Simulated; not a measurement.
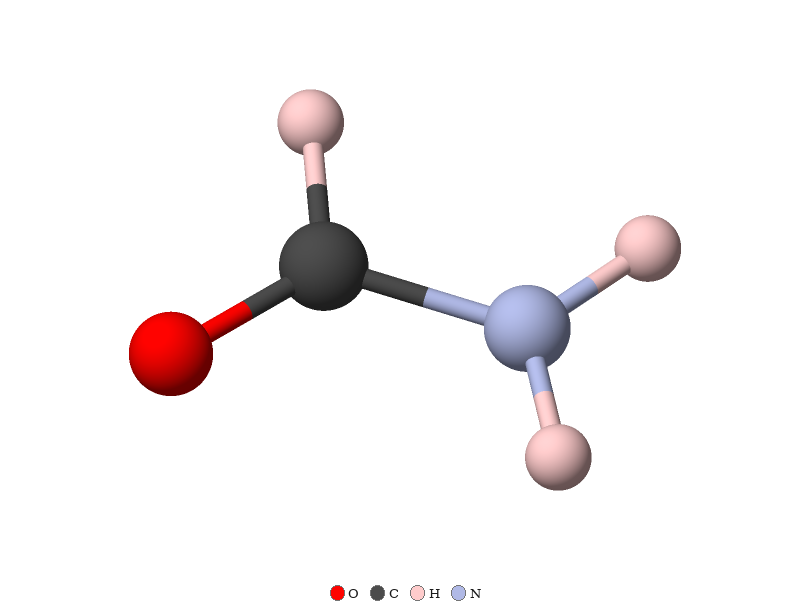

Harmonic vibrations computed with RKS PBE0-D4/def2-TZVP at a stationary point of the same level.

How many imaginary frequencies does it have?

Answer. A minimum: no imaginary frequency, and the lowest mode lies at 243 cm⁻¹.

How many vibrational modes are there, and where do they lie?

Answer. 12 modes: 243, 570, 650, 1050, 1063, 1287, 1420, 1619, 1832, 2956, 3612, 3752 cm⁻¹.

Cost: the PBE0-D4/def2-TZVP vibrational analysis behind this (6 atoms in its input) took 15 s of wall time on 2 threads of Intel Xeon 6975P-C. The host was shared, so the time is rough. The program was a development build.
